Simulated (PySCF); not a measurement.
# C4H14N2Si2: what the fields show

The calculation's input:

```
{"job": {"kind": "nmr", "xc": "PBE0", "basis": "pcSseg-1"}, "charge": 0, "multiplicity": 1}
C      2.332106     0.852551    -1.092122
C      1.610550     0.775787     0.250597
N      0.468548    -0.102513     0.216005
Si     0.593878    -1.798206     0.476965
C     -1.247919    -2.220720     0.240180
N     -1.969494    -0.967510     0.161776
Si    -1.103399     0.427662    -0.322408
C     -1.717855     1.969516     0.584033
H      1.652655     1.218360    -1.857331
H      3.185832     1.523156    -1.025247
H      2.679004    -0.136360    -1.381327
H      1.279554     1.777772     0.538825
H      2.309620     0.417141     1.012498
H      1.095762    -2.068001     1.829363
H      1.418285    -2.509873    -0.512911
H     -1.390608    -2.817294    -0.668644
H     -1.641055    -2.816848     1.067761
H     -2.953402    -1.070954    -0.026928
H     -1.071977     0.690477    -1.780783
H     -1.130994     2.837302     0.303267
H     -2.749353     2.179030     0.324060
H     -1.660148     1.858910     1.661523
```

Launched as:

```sh
OMP_NUM_THREADS=1 python probes_run.py task.json out
```

Geometry: GFN2-xTB.

All numbers below come from PBE0/pcSseg-1, SCF density, gas phase, non-relativistic (PySCF 2.14.0).

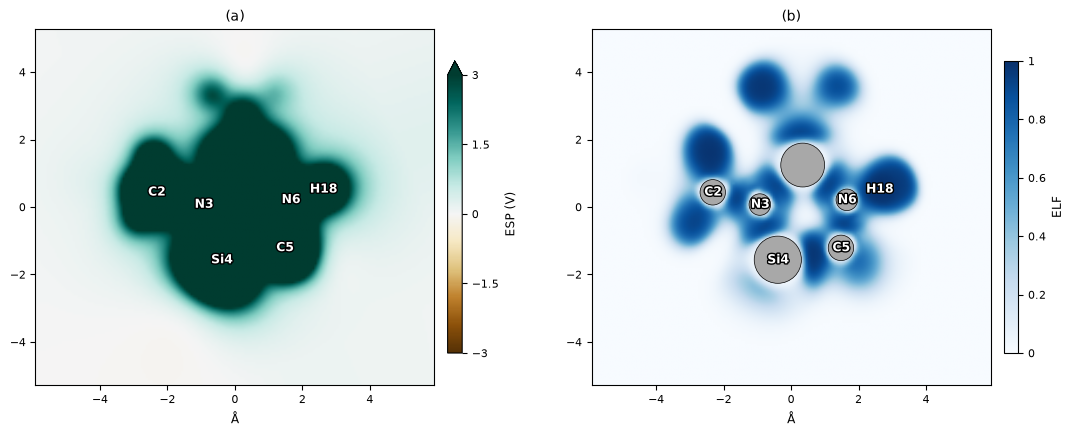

Figure 1. (a) molecular electrostatic potential; (b) electron localisation function on the plane of atoms C2, N3 and Si4. Grey discs cover the atomic cores in the ELF map.

**What does the map show?**

- The section cuts through C, N, Si and H sites.
- C–N (1.44 Å): the ELF peaks at about 0.90 between the atoms: a covalent bond.
- Si–N (1.72 Å): the ELF peaks at about 0.90 between the atoms (a shared but strongly polarised pair).
- C–Si (1.90 Å): the ELF peaks at about 1 between the atoms (a shared electron pair).
- N–H (1.01 Å): the ELF climbs to about 1 towards the hydrogen, as it does in any bond to H; a covalent bond by its length.
- The potential has no marked negative region in this plane.

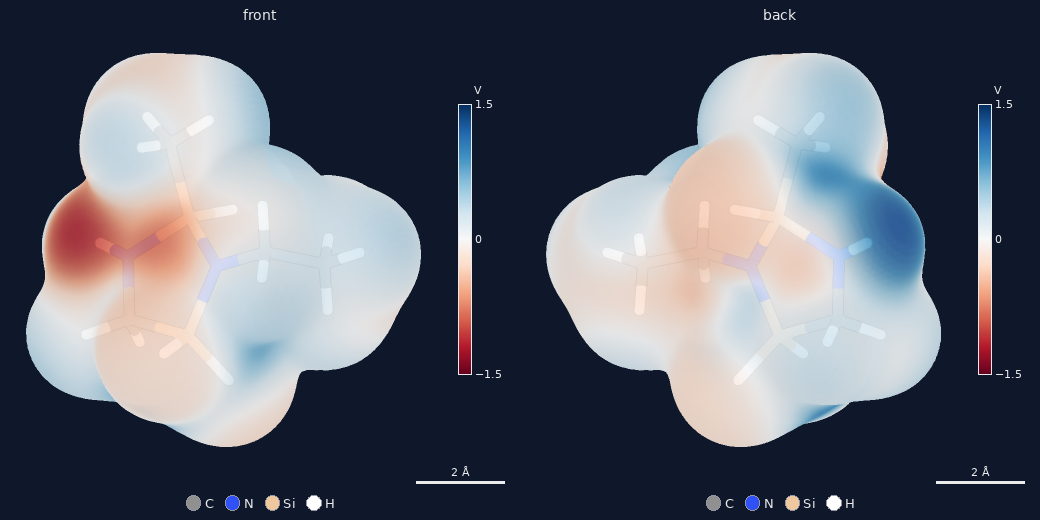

Figure 2. The electrostatic potential painted on the density surface at 0.001 e/bohr³, seen from the front and from behind; the colour scale runs from red (negative) to blue (positive).

**Which sites attract a positive test charge, and which a negative one?**

A positive charge is drawn to the negative regions and a negative charge to the positive ones. The most negative region (about −1.0 V) lies over N6, the most positive (about +1.1 V) over H18. N6 is a likely acceptor of a hydrogen bond.

**How polar is the molecule by this calculation?**

Its dipole moment is 0.51 D.

Time and hardware: the PBE0/pcSseg-1 NMR shielding run behind this (22 atoms in its input) took 62 s on one thread of Arm Neoverse V1, with a peak memory of 1 GiB. The host was shared, so the time is rough.
